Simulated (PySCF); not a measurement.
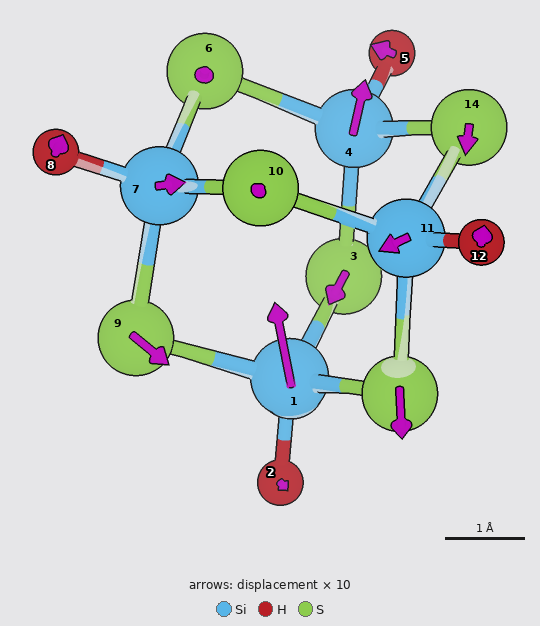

A relaxation of Si4H4S6. The starting structure is drawn faded, the final one solid; purple arrows show the displacements, 10 times their true length. The two geometries are superimposed by the best rigid fit.

A ball-and-stick model, seen from a free direction.

The start comes from GFN2-xTB. Its atoms were then displaced at random by about 0.03 Å.

Theory: PySCF, PBE0-D3(BJ)/def2-SVP geometry optimisation, gas phase. 

Which element moves most?

Answer. Silicon: up to 0.13 Å, against 0.08 Å for sulfur.

Describe the change and its energy.

Answer. The atom that moves furthest after the best rigid fit is a Si atom (0.13 Å). Largest moves by element: Si 0.13 Å, S 0.08 Å, H 0.04 Å. Near-neighbour distances that change, for instance: H–Si 1.343 → 1.482 Å, S–Si 2.009 → 2.146 Å, S–Si 2.261 → 2.145 Å, S–Si 2.217 → 2.146 Å. Among the angles between lasting bonds that change: H–Si–S 112.3° → 105.8°, H–Si–S 111.4° → 105.8°, Si–S–Si 107.7° → 102.2°. After 11 geometry steps the energy has fallen by 17.5 kcal/mol. Cost: 3.4 min on 2 threads of INTEL(R) XEON(R) PLATINUM 8581C CPU @ 2.10GHz (shared host).

Hardware: 2 threads of Intel Xeon Platinum 8581C. The machine was shared with other jobs.
